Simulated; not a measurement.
# Si9C3N8: single-point calculation

- system: Si9C3N8 (disordered cell, 20 atoms in the cell)
- method: DFT PBE, scalar-relativistic, plane waves, PAW, no spin polarisation

It belongs to a series of runs on one base structure; here: last frame at 2880 K on a finer mesh. Figures and captions count atoms from 1; the log counts them from 0 in places.

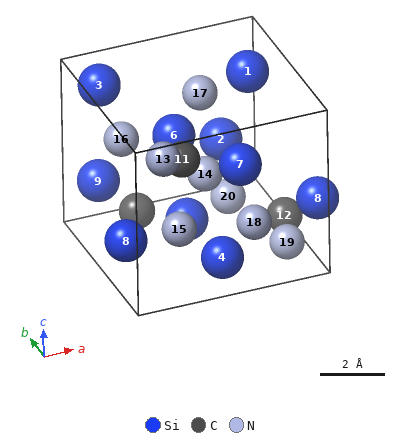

The structure as given in the input (spheres-only view of the cell of the calculation, seen at an oblique angle; atoms are numbered from 1 in the order of the input).

**Summary**

```tsv
quantity	value
outcome	converged
electrons treated	88
free energy	−9537.6250 eV
Fermi energy	7.823 eV
gap on the k-point mesh	none (metallic)
pressure	4.95 GPa
largest force (length of the vector)	6.258 eV/Å
hardware	2 threads of Arm Neoverse V1, 24 GiB of memory available, shared host
wall time	47 s (CPU time 93 s)
peak memory	0.74 GiB
```

**The input**
```yaml
crystal:
  lattice:
    - [6.541727, -0.105804, -0.052875]
    - [-0.105804, 5.880345, -0.030814]
    - [-0.052875, -0.030814, 6.25313]
  atoms:
    - { symbol: Si, position: [0.86056048, 0.7125878435, 0.8646572702] }
    - { symbol: Si, position: [0.7532095623, 0.8134820487, 0.4187809928] }
    - { symbol: Si, position: [0.1808383725, 0.9577153456, 0.8186216432] }
    - { symbol: Si, position: [0.4897616576, 0.1249998925, 0.156925551] }
    - { symbol: Si, position: [0.4827751144, 0.5855147318, 0.1281939314] }
    - { symbol: Si, position: [0.4502508363, 0.6576336469, 0.6114792891] }
    - { symbol: Si, position: [0.6520943976, 0.2858522394, 0.5934080634] }
    - { symbol: Si, position: [0.0338215498, 0.2410569848, 0.3132414683] }
    - { symbol: Si, position: [0.1342820073, 0.8696379307, 0.2942685674] }
    - { symbol: C, position: [0.3191062179, 0.835584564, 0.0787289654] }
    - { symbol: C, position: [0.3708327333, 0.3407234586, 0.666755229] }
    - { symbol: C, position: [0.9620074189, 0.5117224648, 0.0697583892] }
    - { symbol: "N", position: [0.2303343507, 0.2262447988, 0.7721780252] }
    - { symbol: "N", position: [0.5645212544, 0.5422398337, 0.4117467486] }
    - { symbol: "N", position: [0.3031018424, 0.215848312, 0.327968543] }
    - { symbol: "N", position: [0.2314040393, 0.8017287363, 0.5629663138] }
    - { symbol: "N", position: [0.636688795, 0.78136784, 0.7527887867] }
    - { symbol: "N", position: [0.6435661861, 0.0861917023, 0.3555522488] }
    - { symbol: "N", position: [0.8948047143, 0.3048107676, 0.0428183725] }
    - { symbol: "N", position: [0.7431546502, 0.7030289632, 0.1323389675] }
basis:
  ecutwfc: 420
kpoints:
  mp_grid: { grid: [4, 4, 4] }
hamiltonian:
  xc: pbe
scf:
  occupations: { method: fermi_dirac, width: 0.2482 }
output:
  forces: true
  stress: true
  eigenvalues: true
  populations: true
  write_density: true
  write_potential: true
  elf: true
  volumetric_format: npy
```

Command:
```bash
dft run input.yaml --threads 2 --pin off --max-ram 5120MiB --backend cpu --events-out ev --progress --plain --runs-dir out
```

**What the program printed**
```
band count auto-derived: 68 (N_el = 88.0; filled up to band 44; 64 by the electrons, moments and atoms)
Engine: dft, aarch64-unknown-linux-gnu
Pseudopotentials: kind: paw
Pseudopotential: Si, paw, valence charge 4, recommended cutoff 420 eV (normal), Si.paw
Pseudopotential: C, paw, valence charge 4, recommended cutoff 420 eV (normal), C.paw
Pseudopotential: N, paw, valence charge 5, recommended cutoff 420 eV (normal), N.paw
Functional definition: PBE
  parameter kappa = 0.804
  parameter beta = 0.06672455060314922
  exchange = pbe_x(kappa = kappa, mu = beta*pi^2/3)
  correlation = pbe_c(beta = beta)
Crystal: 20 atoms, lattice volume = 240.450 Å³
Basis set: ecut = 420 eV, 4693 PW (Γ), exchange–correlation on 90×80×90 points (8 copies of the dense FFT grid, shifted against one another)
Bands: 68, of which v1, the nominal top of the filled ones, is band 44 counted from 1 (43 counted from 0)
Symmetry: 1 space group operations
Space group: P1 (ITA 1), of the structure as read, at distance tolerance 6.2e-5 Å
k-points: 36 of 64 (time reversal used)
Non-local potential: Si, projectors of the file, l = 0: 2, l = 1: 2, l = 2: 2
Non-local potential: C, projectors of the file, l = 0: 2, l = 1: 2, l = 2: 1
Non-local potential: N, projectors of the file, l = 0: 2, l = 1: 2, l = 2: 1
PAW form: soft (Blöchl's): semilocal exchange-correlation on the pseudo side does not see the compensation charge
PAW one-centre angular grid: Si, 110 points (default); XC on 64 Gauss nodes
PAW one-centre angular grid: C, 110 points (default); XC on 64 Gauss nodes
PAW one-centre angular grid: N, 110 points (default); XC on 64 Gauss nodes
Initial density: superposition of atomic densities (neutral atoms: chi_scale 0, normalization atom), corrected by the library's trained network
Initial wavefunctions: pseudopotential atomic-orbital guess
Functional: x = pbe(κ = 0.804, μ = 0.2195149727645171), c = pbe(β = 0.06672455060314922)
SCF iter   1: F=—  HF=-9537.689808 eV  |F-HF|=—  |Δ(HF+E_count)|=         —  Δρ=1.12e-2  dr2=3.88e-1  ethr=1.77e-3  ⟨swp⟩=7.2  Hψ=12068  notcnv=0
preconditioner: auto → Kerker (q_TF=auto, 2.307 Å⁻¹)  [metal: Δε(μ)=0.077 eV  Ē_g=11.814 eV  σ=0.248 eV  W_gap=0.08  n_scr=48 (ndim 8)  ℏωp=22.5 eV  f_vac=0.001  D(μ)=5.29/eV (n_scr^D=28)]
SCF iter   2: F=—  HF=-9537.645717 eV  |F-HF|=—  |Δ(HF+E_count)|=   4.41e-2  Δρ=5.49e-3  dr2=1.16e-1  ethr=4.41e-4  ⟨swp⟩=1.0  Hψ=2844  notcnv=0
SCF iter   3: F=—  HF=-9537.625981 eV  |F-HF|=—  |Δ(HF+E_count)|=   1.97e-2  Δρ=1.05e-3  dr2=6.23e-3  ethr=1.32e-4  ⟨swp⟩=1.0  Hψ=2468  notcnv=0
SCF iter   4: F=—  HF=-9537.625135 eV  |F-HF|=—  |Δ(HF+E_count)|=   8.45e-4  Δρ=3.32e-4  dr2=6.46e-4  ethr=7.08e-6  ⟨swp⟩=2.9  Hψ=3914  notcnv=0
SCF iter   5: F=—  HF=-9537.625102 eV  |F-HF|=—  |Δ(HF+E_count)|=   3.37e-5  Δρ=1.03e-4  dr2=5.92e-5  ethr=7.34e-7  ⟨swp⟩=2.1  Hψ=3742  notcnv=0
SCF iter   6: F=—  HF=-9537.625008 eV  |F-HF|=—  |Δ(HF+E_count)|=   9.40e-5  Δρ=3.25e-5  dr2=4.84e-6  ethr=6.73e-8  ⟨swp⟩=2.1  Hψ=4058  notcnv=0
SCF iter   7: F=—  HF=-9537.625009 eV  |F-HF|=—  |Δ(HF+E_count)|=   1.10e-6  Δρ=9.31e-6  dr2=5.42e-7  ethr=5.50e-9  ⟨swp⟩=2.6  Hψ=3956  notcnv=0
SCF iter   8: F=-9537.625009 eV  HF=-9537.625009 eV  |F-HF|=2.11e-8  |Δ(HF+E_count)|=   4.83e-8  Δρ=2.94e-6  dr2=6.30e-8  ethr=1.14e-10  ⟨swp⟩=12.9  Hψ=18114  notcnv=0
SCF 1 converged in 8 iterations: F = -9537.625009 eV  dr2 = 6.30e-8
  greatest PAW one-centre occupation: 0.825 electrons in one spin orbital (limit 2), on the N atom at site 18 (counted from 0), in its partial waves of l = 0
SCF converged after 8 iterations
Free energy (F): -9537.625009 eV
Harris-Foulkes:  -9537.625009 eV  (|F-HF|=2.11e-8)
Internal energy: -9536.509425 eV  (E = F + TS)
E sigma→0 (E₀):  -9537.067217 eV
Entropy (-TS):   -1.115584 eV (-55.779 meV/atom)
Fermi energy:    7.823409 eV
--- Per-component energies (eV) ---
  E_band       = 34.489116
  E_kinetic    = 1704.397556
  E_local      = -2992.822813  (includes V_loc(G=0)·N_el)
  E_nonlocal   = 676.830562
  E_hartree    = 1027.121811
  E_xc         = -1124.900689
  E_vxc        = -1214.923448  (∫ρ·V_xc dr)
  E_paw        = -5928.843552  (= ΣΔE_a)
  E_vpaw       = -193.236079  (= ΣTr[D̂ρ^β])
  E_aug_tail   = 0.000854  (compensation charges beyond the density's cutoff)
  E_ewald      = -2898.293154
  E_smearing   = -1.115584  (= −TS)
  E_closure    = -0.000000  (closes the sum)
  Σ components = -9537.625009   (vs F -9537.625009, Δ=0.00e0)
--- Forces (eV/Å), atoms counted from 1 ---
  atom   1  Si     0.73368753     2.64560229     1.79037175
  atom   2  Si     0.46236201    -0.26756966    -2.59769054
  atom   3  Si    -1.65031888    -4.10161881    -0.63352760
  atom   4  Si    -2.56562405     1.01274585    -2.26461758
  atom   5  Si     2.33542076    -1.46086150     0.31898469
  atom   6  Si    -4.95320733    -0.67195398     1.71634340
  atom   7  Si     0.84985684    -0.65779015    -2.54212532
  atom   8  Si    -0.32827669     1.09879272    -0.46549407
  atom   9  Si    -0.00142268    -0.55959966     3.06640845
  atom  10  C      0.76474604     1.13945945    -1.18334200
  atom  11  C     -2.15165757    -1.54345460     3.01685868
  atom  12  C     -0.59862988    -1.33314964    -0.64348282
  atom  13  N      2.07985074     2.79888884    -1.16678297
  atom  14  N      1.93789300     1.08697011    -2.56823243
  atom  15  N     -3.87738560     0.65845628    -0.21864731
  atom  16  N      0.78326346     0.41084586     0.38826543
  atom  17  N      0.78046385     1.32446641    -1.20375998
  atom  18  N      3.56907606    -2.33551244     4.57979588
  atom  19  N      1.60365430    -0.58167211     1.89519579
  atom  20  N      0.22632761     1.33704313    -1.28450277
  max |Σ_I F_I| component: 8.84e-5 eV/Å
--- Stress (GPa, compression-positive) ---
        9.139067      -3.342156      -3.109606
       -3.342161       2.126130      -0.514238
       -3.109610      -0.514236       3.582863
  P = ⅓ Tr σ = 4.9494 GPa (49.494 kbar)
--- Band table (eV; the first three rows and the last of 36) ---
  k-point 0: bands = ["-11.1160", "-10.4387", "-10.0972", "-8.9717", "-8.3394", "-8.2159", "-7.8135", "-7.3729", "-5.2114", "-3.7897", "-2.8183", "-2.5838", "-1.5992", "-1.3176", "-0.4986", "-0.0983", "0.0460", "0.2841", "0.9519", "1.2360", "1.2980", "1.6009", "1.8476", "2.1949", "2.4943", "2.6227", "2.8174", "3.2788", "3.3213", "3.8980", "4.0587", "4.1548", "4.4585", "4.8261", "5.1434", "5.2436", "5.4638", "5.6692", "5.9685", "6.3475", "6.7311", "6.9559", "7.0714", "7.4026", "7.9828", "8.4406", "8.9947", "9.4119", "9.8975", "10.6973", "10.8121", "11.1552", "11.4587", "11.5248", "11.8129", "12.2981", "12.5080", "13.0551", "13.2501", "13.4629", "13.6299", "13.7299", "13.9870", "14.1917", "14.5209", "14.8344", "15.1475", "15.4880"]
  k-point 1: bands = ["-11.0247", "-10.5172", "-10.0632", "-9.0429", "-8.6272", "-8.1376", "-7.6714", "-7.2584", "-5.2316", "-3.9247", "-2.6965", "-2.4880", "-1.6186", "-1.2484", "-0.5283", "-0.1365", "0.2147", "0.3729", "0.8736", "1.2104", "1.4315", "1.5528", "1.8202", "2.0756", "2.4272", "2.7147", "2.8215", "3.1547", "3.4714", "3.7062", "3.9920", "4.1062", "4.3381", "4.6444", "4.9930", "5.3232", "5.4243", "5.7860", "5.9357", "6.2825", "6.7885", "6.9738", "7.2320", "7.4562", "8.0601", "8.3461", "8.9932", "9.5173", "9.7718", "10.5550", "10.9647", "11.2823", "11.4008", "11.7479", "12.1701", "12.3086", "12.5399", "12.9594", "13.0818", "13.4536", "13.6581", "13.8369", "13.9712", "14.2681", "14.4787", "14.7385", "15.0178", "15.3196"]
  k-point 2: bands = ["-10.8696", "-10.6601", "-10.0280", "-9.1340", "-8.7603", "-8.1025", "-7.6700", "-7.0903", "-5.2553", "-4.0536", "-2.5618", "-2.3626", "-1.7270", "-1.0632", "-0.5637", "-0.1786", "0.1753", "0.5771", "0.7627", "1.2754", "1.4986", "1.5317", "1.7437", "2.0783", "2.4014", "2.6121", "2.8871", "3.2734", "3.4270", "3.6788", "3.8641", "4.0381", "4.1738", "4.3575", "4.9871", "5.1958", "5.4428", "5.7891", "6.0233", "6.3944", "6.8484", "7.0636", "7.1926", "7.4896", "8.1105", "8.3571", "8.9931", "9.4929", "9.6802", "10.3806", "11.2166", "11.3137", "11.4860", "11.8103", "12.2680", "12.5508", "12.6450", "12.9736", "13.1212", "13.5365", "13.5830", "13.8991", "13.9474", "14.2568", "14.4971", "14.5298", "14.8272", "15.0546"]
  k-point 35: bands = ["-10.7110", "-10.4583", "-10.1615", "-9.2882", "-9.0631", "-8.2069", "-7.5995", "-7.0265", "-5.5490", "-3.6790", "-2.5309", "-1.7121", "-1.1078", "-0.9344", "-0.6647", "-0.2052", "0.0604", "0.5446", "0.7054", "0.9694", "1.2946", "1.6002", "1.7517", "2.0169", "2.3358", "2.4065", "2.5829", "2.9832", "3.3617", "3.3850", "3.4868", "3.9878", "4.1870", "4.4323", "4.9106", "5.2470", "5.7921", "5.8784", "6.4871", "6.5216", "6.6663", "6.9335", "7.3815", "7.7124", "8.0342", "8.6852", "9.0222", "9.2615", "9.7206", "10.3895", "10.5230", "11.3681", "11.6602", "12.2155", "12.4182", "12.5788", "12.6762", "12.8230", "13.0788", "13.1390", "13.2719", "13.4212", "13.5426", "14.1192", "14.5132", "14.9579", "15.0842", "15.2891"]
--- Löwdin populations: 20 sites ---
  site symbol       q [e]
     0     Si      3.1182
     1     Si      3.0980
     2     Si      3.0050
     3     Si      2.9960
     4     Si      3.1156
     5     Si      2.7022
     6     Si      3.3294
     7     Si      3.3192
     8     Si      3.1950
     9      C      4.8612
    10      C      4.1902
    11      C      4.1732
    12      N      5.4487
    13      N      5.8242
    14      N      5.7492
    15      N      5.8677
    16      N      5.8562
    17      N      5.8372
    18      N      5.3532
    19      N      5.7191
  spilling = 0.014108 (of n_electrons = 88.000000)
```

**File populations.tsv**
```
# site	symbol	l	j	q
# orbitals = lowdin
# n_electrons = 88.000000
# spilling = 0.014108
0	Si	0_3S	-	1.042381
0	Si	1_3P	-	2.075827
1	Si	0_3S	-	1.102466
1	Si	1_3P	-	1.995580
2	Si	0_3S	-	0.974770
2	Si	1_3P	-	2.030241
3	Si	0_3S	-	1.045875
3	Si	1_3P	-	1.950157
4	Si	0_3S	-	1.098798
4	Si	1_3P	-	2.016777
5	Si	0_3S	-	0.797343
5	Si	1_3P	-	1.904807
6	Si	0_3S	-	1.361037
6	Si	1_3P	-	1.968329
7	Si	0_3S	-	1.256942
7	Si	1_3P	-	2.062225
8	Si	0_3S	-	1.076229
8	Si	1_3P	-	2.118779
9	C	0_2S	-	1.234837
9	C	1_2P	-	3.626363
10	C	0_2S	-	1.182636
10	C	1_2P	-	3.007526
11	C	0_2S	-	1.218465
11	C	1_2P	-	2.954715
12	N	0_2S	-	1.323994
12	N	1_2P	-	4.124754
13	N	0_2S	-	1.448451
13	N	1_2P	-	4.375704
14	N	0_2S	-	1.549777
14	N	1_2P	-	4.199394
15	N	0_2S	-	1.434961
15	N	1_2P	-	4.432708
16	N	0_2S	-	1.474565
16	N	1_2P	-	4.381603
17	N	0_2S	-	1.414183
17	N	1_2P	-	4.422981
18	N	0_2S	-	1.511141
18	N	1_2P	-	3.842019
19	N	0_2S	-	1.504665
19	N	1_2P	-	4.214475
```

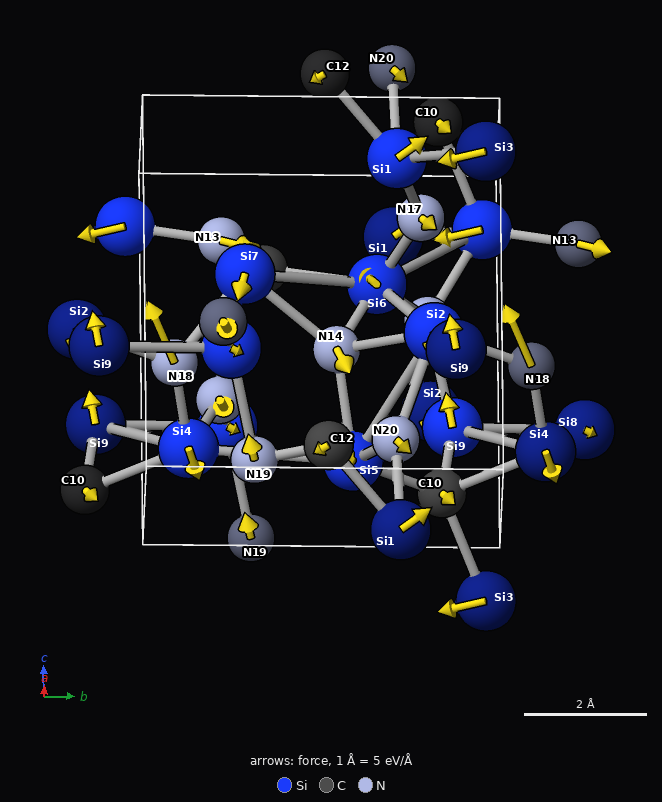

Forces on the atoms as yellow arrows (ball-and-stick view of the cell of the calculation, seen at an oblique angle; neighbours outside the cell are drawn fainter; atoms are numbered from 1 in the order of the input). The largest act on N18 (6.26 eV/Å); Si6 (5.29 eV/Å); Si3 (4.47 eV/Å); C11 (4.01 eV/Å), among others. The geometry is not a stationary point of this energy.

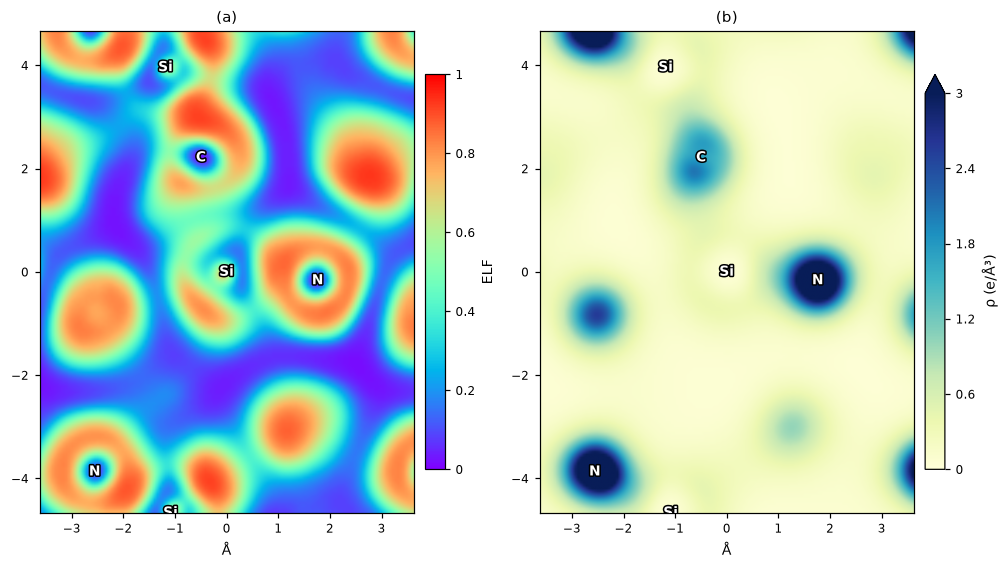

(a) ELF; (b) valence charge density (pseudo) on the (011) plane of the calculation cell. Atoms in the plane: Si, C and N. Si–N (1.77 Å): ρ at the midpoint is about 0.98 e/Å³; the ELF peaks at about 0.85 between the atoms, which marks a shared but strongly polarised pair. Away from the nuclei the density in this plane falls to 0.04 e/Å³ at its lowest. The fields are those of the smooth PAW valence density.

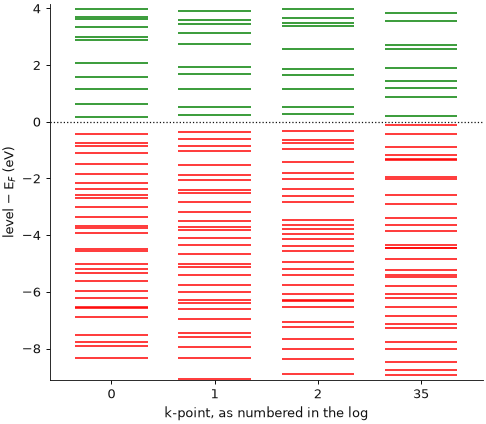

Kohn–Sham levels near the Fermi level (dotted) at the few k-points that the log prints; levels within 0.02 eV of each other stand side by side. The system is metallic on the full mesh.
